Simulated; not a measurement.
## Simulated STM of Rh(110)-(1x2)-H, top site

Aim: Tersoff-Hamann images and vacuum spectra of Rh(110)-(1x2)-H, top site.

Main program and level: unnamed code; plane-wave DFT, PBEsol, built-in PAW, in the first sound run; inputs show where later runs differ.

## Step 1: Set-up

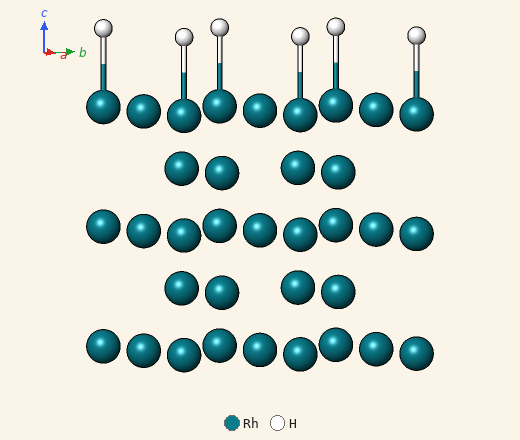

Start, viewed from the side, with the c axis up; rhodium blue, hydrogen white. 1×2×1 cells are drawn. Some periodic images of atoms are drawn too.

The cell holds 11 atoms: 10 Rh and 1 H. Its edges and angles: a = 7.600 Å, b = 2.687 Å, c = 24.138 Å, α = 90.0°, β = 90.0°, γ = 90.0°. Vacuum lies along c.

As a file:

```cif
data_structure
_symmetry_space_group_name_H-M 'P 1'
_symmetry_Int_Tables_number 1
_cell_length_a 7.6000
_cell_length_b 2.6870
_cell_length_c 24.1383
_cell_angle_alpha 90.000
_cell_angle_beta 90.000
_cell_angle_gamma 90.000
_cell_volume 492.93
loop_
_atom_site_label
_atom_site_type_symbol
_atom_site_fract_x
_atom_site_fract_y
_atom_site_fract_z
_atom_site_occupancy
Rh1 Rh 0.00000 0.00000 0.35214 1
Rh2 Rh 0.50000 0.00000 0.35214 1
Rh3 Rh 0.25000 0.50000 0.40780 1
Rh4 Rh 0.75000 0.50000 0.40780 1
Rh5 Rh 0.00000 0.00000 0.46346 1
Rh6 Rh 0.50000 0.00000 0.46346 1
Rh7 Rh 0.25000 0.50000 0.51911 1
Rh8 Rh 0.75000 0.50000 0.51911 1
Rh9 Rh 0.00000 0.00000 0.57477 1
Rh10 Rh 0.50000 0.00000 0.57477 1
H11 H 0.00000 0.00000 0.64786 1
```

## Step 2: Relaxing the slab

The structure is relaxed first, because levels and dipoles at a surface follow the positions of the outer atoms.

File input.yaml:

```yaml
crystal:
  lattice:
    - [7.6, 0.0, 0.0]
    - [0.0, 2.6870057685, 0.0]
    - [0.0, 0.0, 24.1382722887]
  atoms:
    - { symbol: Rh, position: [0.0, 0.0, 0.3521378787] }
    - { symbol: Rh, position: [0.5, 0.0, 0.3521378787] }
    - { symbol: Rh, position: [0.25, 0.5, 0.4077964971] }
    - { symbol: Rh, position: [0.75, 0.5, 0.4077964971] }
    - { symbol: Rh, position: [0.0, 0.0, 0.4634551154] }
    - { symbol: Rh, position: [0.5, 0.0, 0.4634551154] }
    - { symbol: Rh, position: [0.25, 0.5, 0.5191137337] }
    - { symbol: Rh, position: [0.75, 0.5, 0.5191137337] }
    - { symbol: Rh, position: [0.0, 0.0, 0.574772352] }
    - { symbol: Rh, position: [0.5, 0.0, 0.574772352] }
    - { symbol: H, position: [0.0, 0.0, 0.6478621213] }
kpoints:
  mp_grid: { grid: [4, 10, 1] }
hamiltonian:
  xc: pbesol
scf:
  occupations: { method: fermi_dirac, width: 0.1 }
  convergence: { dr2_threshold: 1.0e-08 }
efield:
  axis: 3
  dipole_correction: true
  ramp_position: 0.97
  ramp_width: 0.06
relax:
  f_tol: 0.015
  max_steps: 90
  constraints: [{ sites: [0, 1, 2, 3] }]
output:
  write_potential: true
  write_density: true
  volumetric_format: npy
```

Command:

```bash
$ dft run input.yaml --threads 4 --pin off --max-ram 6144MiB --backend cpu --events-out ev --progress --plain --runs-dir out
```

Numbers of over 12 decimals in the logs are rounded to 6 here.

The log of the run:

```text
Engine: dft, aarch64-unknown-linux-gnu
Pseudopotentials: kind: paw
Pseudopotential: Rh, paw, valence charge 17, recommended cutoff 420 eV (normal), Rh.paw
Pseudopotential: H, paw, valence charge 1, recommended cutoff 420 eV (normal), H.paw
Functional definition: PBEsol
  exchange = pbesol_x
  correlation = pbesol_c
Crystal: 11 atoms, lattice volume = 492.934 Å³
Basis set: ecut = 420 eV, 9757 PW (Γ), exchange–correlation on 108×36×324 points (8 copies of the dense FFT grid, shifted against one another)
Bands: 103, of which v1, the nominal top of the filled ones, is band 86 counted from 1 (85 counted from 0)
Symmetry: 4 space group operations
Space group: Pmm2 (ITA 25), of the structure as read, at distance tolerance 7.9e-5 Å
k-points: 18 of 40
Non-local potential: Rh, projectors of the file, l = 0: 3, l = 1: 2, l = 2: 2, l = 3: 1
Non-local potential: H, projectors of the file, l = 0: 2, l = 1: 1
PAW form: soft (Blöchl's): semilocal exchange-correlation on the pseudo side does not see the compensation charge
PAW frozen core: Rh, regenerated for the run's functional, and the local potential with it (the file was generated under x = pbe(κ = 0.804, μ = 0.219515), c = pbe(β = 0.066725))
PAW one-centre angular grid: Rh, 590 points (default); XC on 64 Gauss nodes
PAW one-centre angular grid: H, 110 points (default); XC on 64 Gauss nodes
Initial density: superposition of atomic densities (neutral atoms: chi_scale 0, normalization atom), corrected by the library's trained network
Initial wavefunctions: pseudopotential atomic-orbital guess
Functional: x = pbesol(κ = 0.804, μ = 0.123457), c = pbesol(β = 0.046)
SCF iter   1: F=—  HF=-63395.597854 eV  |F-HF|=—  |Δ(HF+E_count)|=         —  Δρ=8.83e-3  dr2=5.45e-1  ethr=1.77e-3  p=-0.078 e·Å  D=-2.87e-2 V/Å  ΔV_dip=0.69 eV  dr2_dipole=4.08e-2  V_vac-E_F(+/−)=5.24/4.54 eV  ⟨swp⟩=8.4  Hψ=8216  notcnv=0  defer=18
efield: sawtooth ramp at fractional position 0.9700 (set: `efield.ramp_position`, or a place that a band, a saddle search or an elastic batch's reference lends), width 0.0600; the density the first Hamiltonian is built on has a dipole p = -0.078 e·Å; the dipole correction subtracts the counter field D = -2.87e-2 V/Å, which shifts the + side's vacuum level by +0.69 eV against the − side's; the planar-averaged density in the ramp window peaks in size at 2.0e-5 e/Å³
preconditioner: auto → LDOS  [metal: Δε(μ)=0.004 eV  Ē_g=5.123 eV  σ=0.100 eV  W_gap=0.01  n_scr=76 (ndim 8)  ℏωp=16.0 eV  f_vac=0.636  D(μ)=19.21/eV (n_scr^D=148)  β→1.0]
SCF iter   2: F=—  HF=-63395.583544 eV  |F-HF|=—  |Δ(HF+E_count)|=   1.43e-2  Δρ=6.76e-3  dr2=1.45e-1  ethr=3.19e-4  p=-0.071 e·Å  D=-2.61e-2 V/Å  ΔV_dip=0.63 eV  dr2_dipole=1.01e-3  V_vac-E_F(+/−)=5.43/4.80 eV  ⟨swp⟩=3.2  Hψ=4163  notcnv=0  defer=37
SCF iter   3: F=—  HF=-63395.553180 eV  |F-HF|=—  |Δ(HF+E_count)|=   3.04e-2  Δρ=1.69e-3  dr2=3.18e-2  ethr=8.45e-5  p=-0.072 e·Å  D=-2.65e-2 V/Å  ΔV_dip=0.64 eV  dr2_dipole=1.05e-3  V_vac-E_F(+/−)=5.40/4.76 eV  ⟨swp⟩=3.2  Hψ=4277  notcnv=0  defer=37
SCF iter   4: F=—  HF=-63395.551372 eV  |F-HF|=—  |Δ(HF+E_count)|=   1.81e-3  Δρ=7.35e-4  dr2=4.15e-3  ethr=1.86e-5  p=-0.071 e·Å  D=-2.60e-2 V/Å  ΔV_dip=0.63 eV  dr2_dipole=1.52e-5  V_vac-E_F(+/−)=5.41/4.78 eV  ⟨swp⟩=2.2  Hψ=2552  notcnv=0  defer=37
SCF iter   5: F=—  HF=-63395.551224 eV  |F-HF|=—  |Δ(HF+E_count)|=   1.48e-4  Δρ=2.82e-4  dr2=8.67e-4  ethr=2.43e-6  p=-0.070 e·Å  D=-2.58e-2 V/Å  ΔV_dip=0.62 eV  dr2_dipole=1.65e-6  V_vac-E_F(+/−)=5.42/4.80 eV  ⟨swp⟩=2.2  Hψ=2590  notcnv=0  defer=37
SCF iter   6: F=—  HF=-63395.551364 eV  |F-HF|=—  |Δ(HF+E_count)|=   1.40e-4  Δρ=9.26e-5  dr2=1.10e-4  ethr=5.07e-7  p=-0.070 e·Å  D=-2.55e-2 V/Å  ΔV_dip=0.62 eV  dr2_dipole=1.38e-6  V_vac-E_F(+/−)=5.42/4.80 eV  ⟨swp⟩=1.9  Hψ=2342  notcnv=0  defer=37
SCF iter   7: F=—  HF=-63395.551386 eV  |F-HF|=—  |Δ(HF+E_count)|=   2.18e-5  Δρ=3.66e-5  dr2=1.06e-5  ethr=6.46e-8  p=-0.069 e·Å  D=-2.55e-2 V/Å  ΔV_dip=0.62 eV  dr2_dipole=1.51e-7  V_vac-E_F(+/−)=5.42/4.81 eV  ⟨swp⟩=1.9  Hψ=2265  notcnv=0  defer=37
SCF iter   8: F=—  HF=-63395.552238 eV  |F-HF|=—  |Δ(HF+E_count)|=   8.52e-4  Δρ=1.28e-5  dr2=1.73e-6  ethr=6.19e-9  p=-0.069 e·Å  D=-2.54e-2 V/Å  ΔV_dip=0.61 eV  dr2_dipole=2.22e-8  V_vac-E_F(+/−)=5.42/4.81 eV  ⟨swp⟩=2.1  Hψ=2464  notcnv=0  defer=37
SCF iter   9: F=—  HF=-63395.552240 eV  |F-HF|=—  |Δ(HF+E_count)|=   1.94e-6  Δρ=5.68e-6  dr2=2.81e-7  ethr=1.01e-9  p=-0.069 e·Å  D=-2.54e-2 V/Å  ΔV_dip=0.61 eV  dr2_dipole=2.11e-8  V_vac-E_F(+/−)=5.42/4.81 eV  ⟨swp⟩=2.0  Hψ=2586  notcnv=0  defer=37
SCF iter  10: F=—  HF=-63395.552240 eV  |F-HF|=—  |Δ(HF+E_count)|=   1.15e-7  Δρ=2.66e-6  dr2=7.77e-8  ethr=1.64e-10  p=-0.069 e·Å  D=-2.54e-2 V/Å  ΔV_dip=0.61 eV  dr2_dipole=5.71e-9  V_vac-E_F(+/−)=5.42/4.81 eV  ⟨swp⟩=2.1  Hψ=2602  notcnv=0  defer=37
SCF iter  11: F=-63395.552241 eV  HF=-63395.552241 eV  |F-HF|=4.03e-8  |Δ(HF+E_count)|=   1.56e-7  Δρ=1.00e-6  dr2=9.19e-9  ethr=5.85e-12  p=-0.069 e·Å  D=-2.54e-2 V/Å  ΔV_dip=0.61 eV  dr2_dipole=2.98e-10  V_vac-E_F(+/−)=5.42/4.81 eV  ⟨swp⟩=8.3  Hψ=13631  notcnv=0
SCF 1 converged in 11 iterations: F = -63395.552241 eV  dr2 = 9.19e-9
  greatest PAW one-centre occupation: 1.000 electrons in one spin orbital (limit 2), on the Rh atom at site 5 (counted from 0), in its partial waves of l = 0
relax step   1: F+E_penalty+E_count = -63395.55224064 eV  Δ(F+E_penalty+E_count) = +0.000e0 eV  max|allowed force component| = 1.777e0 eV/Å  Δτ_max = 0.0000 Å  (11 SCF iters, accepted)
Initial density: handed on by an earlier stage of this run
Initial wavefunctions: those handed on with the density
iter 1 solved again at ethr=1.92e-3 eV; its pass at ethr=3.10e-3 eV (dr2=3.28e0 eV) is discarded
SCF iter   1: F=—  HF=-63396.055791 eV  |F-HF|=—  |Δ(HF+E_count)|=         —  Δρ=1.61e-2  dr2=3.08e0  ethr=1.92e-3  p=-0.069 e·Å  D=-2.54e-2 V/Å  ΔV_dip=0.61 eV  dr2_dipole=2.16e-1  V_vac-E_F(+/−)=5.41/4.79 eV  ⟨swp⟩=1.1  Hψ=6535  notcnv=0  defer=31
efield: sawtooth ramp at fractional position 0.9700 (set: `efield.ramp_position`, or a place that a band, a saddle search or an elastic batch's reference lends), width 0.0600; the density the first Hamiltonian is built on has a dipole p = -0.069 e·Å; the dipole correction subtracts the counter field D = -2.54e-2 V/Å, which shifts the + side's vacuum level by +0.61 eV against the − side's; the planar-averaged density in the ramp window peaks in size at 3.9e-6 e/Å³
[...]
SCF iter  10: F=-63395.970204 eV  HF=-63395.970204 eV  |F-HF|=1.88e-8  |Δ(HF+E_count)|=   1.98e-7  Δρ=6.18e-7  dr2=3.62e-9  ethr=5.85e-12  p=-0.065 e·Å  D=-2.38e-2 V/Å  ΔV_dip=0.57 eV  dr2_dipole=1.43e-11  V_vac-E_F(+/−)=5.31/4.73 eV  ⟨swp⟩=9.8  Hψ=12881  notcnv=0
SCF 3 converged in 10 iterations: F = -63395.970204 eV  dr2 = 3.62e-9
  greatest PAW one-centre occupation: 1.000 electrons in one spin orbital (limit 2), on the Rh atom at site 8 (counted from 0), in its partial waves of l = 0
relax step   3: F+E_penalty+E_count = -63395.97020392 eV  Δ(F+E_penalty+E_count) = -4.041e-2 eV  max|allowed force component| = 2.363e-1 eV/Å  Δτ_max = 0.0802 Å  (10 SCF iters, accepted)
[...]
relax step   4: F+E_penalty+E_count = -63395.97294646 eV  Δ(F+E_penalty+E_count) = -2.743e-3 eV  max|allowed force component| = 1.189e-1 eV/Å  Δτ_max = 0.0364 Å  (10 SCF iters, accepted)
[...]
relax step   5: F+E_penalty+E_count = -63395.97600458 eV  Δ(F+E_penalty+E_count) = -3.058e-3 eV  max|allowed force component| = 2.049e-2 eV/Å  Δτ_max = 0.0250 Å  (10 SCF iters, accepted)
SCF iter   1: F=—  HF=-63395.975092 eV  |F-HF|=—  |Δ(HF+E_count)|=         —  Δρ=1.28e-4  dr2=9.92e-5  ethr=2.08e-7  p=-0.066 e·Å  D=-2.44e-2 V/Å  ΔV_dip=0.59 eV  dr2_dipole=1.57e-5  V_vac-E_F(+/−)=5.30/4.71 eV  ⟨swp⟩=2.7  Hψ=3236  notcnv=0  defer=34
efield: sawtooth ramp at fractional position 0.9700 (set: `efield.ramp_position`, or a place that a band, a saddle search or an elastic batch's reference lends), width 0.0600; the density the first Hamiltonian is built on has a dipole p = -0.066 e·Å; the dipole correction subtracts the counter field D = -2.44e-2 V/Å, which shifts the + side's vacuum level by +0.59 eV against the − side's; the planar-averaged density in the ramp window peaks in size at 3.9e-6 e/Å³
preconditioner: auto → LDOS  [metal: Δε(μ)=0.004 eV  Ē_g=5.277 eV  σ=0.100 eV  W_gap=0.01  n_scr=76 (ndim 8)  ℏωp=16.0 eV  f_vac=0.643  D(μ)=19.26/eV (n_scr^D=148)  β→1.0]
SCF iter   2: F=—  HF=-63395.974959 eV  |F-HF|=—  |Δ(HF+E_count)|=   1.34e-4  Δρ=4.84e-5  dr2=1.43e-5  ethr=5.80e-8  p=-0.067 e·Å  D=-2.45e-2 V/Å  ΔV_dip=0.59 eV  dr2_dipole=1.08e-6  V_vac-E_F(+/−)=5.30/4.71 eV  ⟨swp⟩=2.0  Hψ=2915  notcnv=0  defer=34
SCF iter   3: F=—  HF=-63395.976050 eV  |F-HF|=—  |Δ(HF+E_count)|=   1.09e-3  Δρ=3.36e-5  dr2=8.07e-6  ethr=8.35e-9  p=-0.067 e·Å  D=-2.44e-2 V/Å  ΔV_dip=0.59 eV  dr2_dipole=1.91e-9  V_vac-E_F(+/−)=5.30/4.71 eV  ⟨swp⟩=2.6  Hψ=3236  notcnv=0  defer=34
SCF iter   4: F=—  HF=-63395.976049 eV  |F-HF|=—  |Δ(HF+E_count)|=   9.46e-7  Δρ=8.03e-6  dr2=8.16e-7  ethr=4.72e-9  p=-0.067 e·Å  D=-2.44e-2 V/Å  ΔV_dip=0.59 eV  dr2_dipole=3.36e-8  V_vac-E_F(+/−)=5.30/4.71 eV  ⟨swp⟩=2.4  Hψ=2954  notcnv=0  defer=34
SCF iter   5: F=—  HF=-63395.976050 eV  |F-HF|=—  |Δ(HF+E_count)|=   4.65e-7  Δρ=3.80e-6  dr2=1.12e-7  ethr=4.77e-10  p=-0.067 e·Å  D=-2.44e-2 V/Å  ΔV_dip=0.59 eV  dr2_dipole=4.59e-9  V_vac-E_F(+/−)=5.30/4.71 eV  ⟨swp⟩=2.4  Hψ=2955  notcnv=0  defer=34
SCF iter   6: F=—  HF=-63395.976050 eV  |F-HF|=—  |Δ(HF+E_count)|=   5.69e-7  Δρ=1.18e-6  dr2=1.24e-8  ethr=6.58e-11  p=-0.067 e·Å  D=-2.44e-2 V/Å  ΔV_dip=0.59 eV  dr2_dipole=1.47e-12  V_vac-E_F(+/−)=5.30/4.71 eV  ⟨swp⟩=1.8  Hψ=2302  notcnv=0  defer=34
SCF iter   7: F=-63395.976050 eV  HF=-63395.976050 eV  |F-HF|=2.13e-8  |Δ(HF+E_count)|=   7.72e-8  Δρ=4.72e-7  dr2=2.22e-9  ethr=5.85e-12  p=-0.067 e·Å  D=-2.44e-2 V/Å  ΔV_dip=0.59 eV  dr2_dipole=4.38e-11  V_vac-E_F(+/−)=5.30/4.71 eV  ⟨swp⟩=9.2  Hψ=12234  notcnv=0
SCF 6 converged in 7 iterations: F = -63395.976050 eV  dr2 = 2.22e-9
relax step   6: F+E_penalty+E_count = -63395.97605024 eV  Δ(F+E_penalty+E_count) = -4.566e-5 eV  max|allowed force component| = 2.577e-3 eV/Å  Δτ_max = 0.0015 Å  (7 SCF iters, accepted)
NSCF: frozen V_eff on 18 k-points
the band table was solved once a step of the walk had ended and its energy, with any forces and stress, was formed, with the checks that follow a solve (9532 applications of the Hamiltonian). They found nothing against the state; the energy, forces and stress were not computed again (output.eigenvalues in the input reference)
WARN: The output density's exchange-correlation potential varies sharply where the density is thin. Do not read a vacuum level from v_tot or v_xc, or from such a field of the output density. On a cell that repeats whose density bears no net charge and no dipole along the vacuum's axis use v_es (v_loc + v_h of the components); under efield.dipole_correction with no amplitude use v_es + v_field, which holds any externa [...]
SCF converged after 7 iterations
Free energy (F): -63395.976050 eV
Harris-Foulkes:  -63395.976050 eV  (|F-HF|=2.13e-8)
Internal energy: -63395.356254 eV  (E = F + TS)
E sigma→0 (E₀):  -63395.666152 eV
Entropy (-TS):   -0.619796 eV (-56.345 meV/atom)
Fermi energy:    2.603275 eV
Dipole field:    D = -0.024450 V/Å  (p = -0.066604 e·Å, saw-weighted, corrected)
Work function:   Φ+ = 5.3001 eV   Φ− = 4.7100 eV
Levels:          The Fermi level and band energies are counted from a zero that moves with the ramp; work functions are not
--- Per-component energies (eV) ---
  E_band       = -4160.109458
  E_kinetic    = 5734.361146
  E_local      = -290330.242781  (includes V_loc(G=0)·N_el)
  E_nonlocal   = 3577.349639
  E_hartree    = 141180.526509
  E_xc         = -2202.843547
  E_vxc        = -2774.840166  (∫ρ·V_xc dr)
  E_paw        = -35243.183855  (= ΣΔE_a)
  E_vpaw       = -2724.039072  (= ΣTr[D̂ρ^β])
  E_aug_tail   = 0.006998  (compensation charges beyond the density's cutoff)
  E_efield     = 0.000814  (sawtooth field / dipole correction)
  E_vefield    = -3.750260  (∫n·V_field dr)
  E_ewald      = 113885.906826
  E_core_change = 2.761997  (= ΣΔE_core)
  E_smearing   = -0.619796  (= −TS)
  E_closure    = -0.000000  (closes the sum)
  Σ components = -63395.976050   (vs F -63395.976050, Δ=0.00e0)
--- Forces (eV/Å), atoms counted from 1 ---
  atom   1  Rh     0.00000000     0.00000000     0.63132125
  atom   2  Rh     0.00000000     0.00000000     1.10315975
  atom   3  Rh     0.13864103     0.00000000    -0.86748664
  atom   4  Rh    -0.13864103     0.00000000    -0.86748664
  atom   5  Rh     0.00000000     0.00000000     0.00257669
  atom   6  Rh    -0.00000000     0.00000000    -0.00158583
  atom   7  Rh    -0.00088904     0.00000000     0.00048806
  atom   8  Rh     0.00088904     0.00000000     0.00048806
  atom   9  Rh    -0.00000000     0.00000000    -0.00031601
  atom  10  Rh     0.00000000     0.00000000     0.00005296
  atom  11  H     -0.00000000     0.00000000    -0.00120946
  max |Σ_I F_I| component: 2.19e-6 eV/Å
--- Band table (eV; the first three rows and the last of 18) ---
  k-point 0: bands = [... 82 lower, 2.1426, 2.3492, 2.4529, 2.5826, 2.6509, 2.8696, 2.9493, 2.9692, ... 13 higher]
  k-point 1: bands = [... 82 lower, 2.1121, 2.1483, 2.1617, 2.3544, 2.4334, 2.5778, 2.6900, 2.8585, ... 13 higher]
  k-point 2: bands = [... 82 lower, 2.0241, 2.1277, 2.2098, 2.2596, 2.3300, 2.3990, 2.4863, 2.8204, ... 13 higher]
  k-point 17: bands = [... 82 lower, 2.6112, 2.7970, 3.0649, 3.3226, 3.3490, 3.3886, 3.4017, 3.4491, ... 13 higher]
--- Relaxed structure (6 steps of the walk, 6 accepted, 0 SCFs on fresh bases) ---
  F+E_penalty+E_count = -63395.97605024 eV   max|allowed force component| = 2.577e-3 eV/Å
  atoms:
    - { symbol: Rh, position: [0.0, 0.0, 0.3521378787] }
    - { symbol: Rh, position: [0.5, 0.0, 0.3521378787] }
    - { symbol: Rh, position: [0.25, 0.5, 0.407796] }
    - { symbol: Rh, position: [0.75, 0.5, 0.407796] }
    - { symbol: Rh, position: [-2.422144542896822e-18, 0.0, 0.458876] }
    - { symbol: Rh, position: [0.5, 0.0, 0.460669] }
    - { symbol: Rh, position: [0.243657, 0.5, 0.520240] }
    - { symbol: Rh, position: [0.756343, 0.5, 0.520240] }
    - { symbol: Rh, position: [-1.5316782092222195e-18, 0.0, 0.571877] }
    - { symbol: Rh, position: [0.5, 0.0, 0.566215] }
    - { symbol: H, position: [-5.746528344070058e-18, 0.0, 0.636998] }
```

Elapsed: 2.2 min, on 4 threads of Arm Neoverse V2, shared host; peak memory 1.5 GiB.

Step by step:

| step | energy less that of the first step (eV) | largest force component (eV/Å) |
| --- | --- | --- |
| 1 | 0.0000 | 1.7766 |
| 2 | -0.3776 | 0.5487 |
| 3 | -0.4180 | 0.2363 |
| 4 | -0.4207 | 0.1189 |
| 5 | -0.4238 | 0.0205 |
| 6 | -0.4238 | 0.0026 |

Forces are held to the 4 operations that the run works with; a distortion that breaks them can't arise in this run.

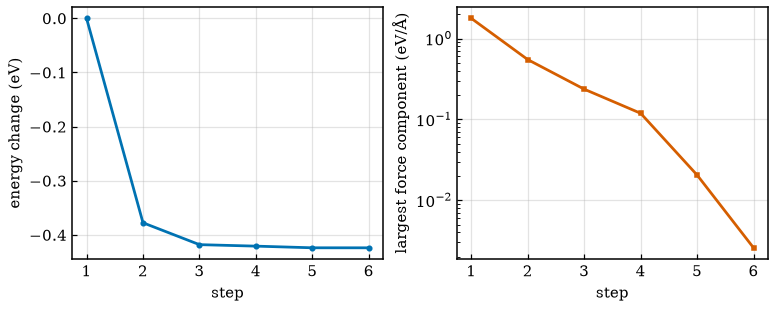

Energy and largest force along the relaxation.

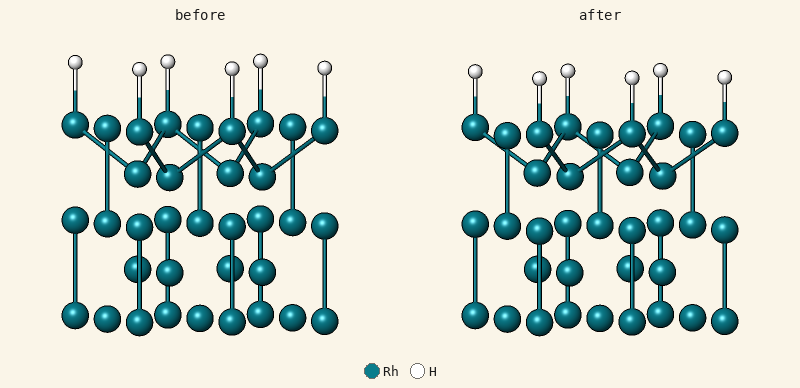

The structure before and after the relaxation, drawn at the same scale.

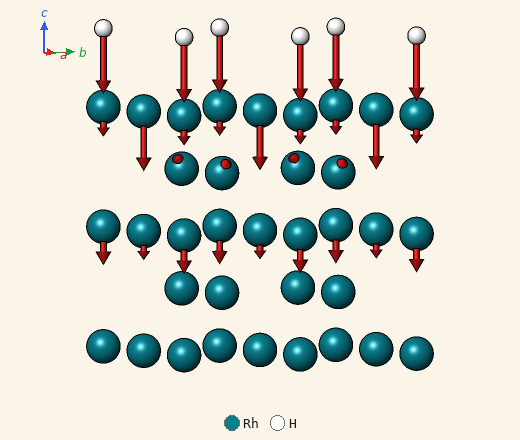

Displacements in the relaxation, exaggerated; the longest in the cell stands for 0.26 Å. 1×2×1 cells are drawn. Some periodic images of atoms are drawn too.

The atoms that moved most (Å):

| atom | dx | dy | dz | length |
| --- | --- | --- | --- | --- |
| H11 | 0.000 | 0.000 | -0.262 | 0.262 |
| Rh10 | 0.000 | 0.000 | -0.207 | 0.207 |
| Rh5 | 0.000 | 0.000 | -0.111 | 0.111 |
| Rh9 | 0.000 | 0.000 | -0.070 | 0.070 |
| Rh6 | 0.000 | 0.000 | -0.067 | 0.067 |
| Rh8 | 0.048 | 0.000 | 0.027 | 0.055 |
| Rh7 | -0.048 | 0.000 | 0.027 | 0.055 |

Final coordinates:

```cif
data_structure
_symmetry_space_group_name_H-M 'P 1'
_symmetry_Int_Tables_number 1
_cell_length_a 7.6000
_cell_length_b 2.6870
_cell_length_c 24.1383
_cell_angle_alpha 90.000
_cell_angle_beta 90.000
_cell_angle_gamma 90.000
_cell_volume 492.93
loop_
_atom_site_label
_atom_site_type_symbol
_atom_site_fract_x
_atom_site_fract_y
_atom_site_fract_z
_atom_site_occupancy
Rh1 Rh 0.00000 0.00000 0.35214 1
Rh2 Rh 0.50000 0.00000 0.35214 1
Rh3 Rh 0.25000 0.50000 0.40780 1
Rh4 Rh 0.75000 0.50000 0.40780 1
Rh5 Rh 0.00000 0.00000 0.45888 1
Rh6 Rh 0.50000 0.00000 0.46067 1
Rh7 Rh 0.24366 0.50000 0.52024 1
Rh8 Rh 0.75634 0.50000 0.52024 1
Rh9 Rh 0.00000 0.00000 0.57188 1
Rh10 Rh 0.50000 0.00000 0.56622 1
H11 H 0.00000 0.00000 0.63700 1
```

This step gave:

```
energy at zero smearing        : -63395.6662 eV
work function, upper face      : 5.300 eV
work function, lower face      : 4.710 eV
dipole along the normal        : -0.06660 e·Å
step between the vacuum levels : 0.5902 eV
```

The relaxation took 6 steps and lowered the energy by 0.42 eV; the largest force on the free atoms ends at 0.0026 eV/Å.

The work function of the upper face is 5.30 eV.

[end of part 1 of 3]

[Logs are printed without paths, hosts, clocks, repeated set-up lines and the standing remarks that a program may print on its own settings, such as how far it seeks lower states.]

[Hosts, paths, dates, database ids (printed as entryN), source tags and the programs' standing remarks are cut or masked in the printed files.]
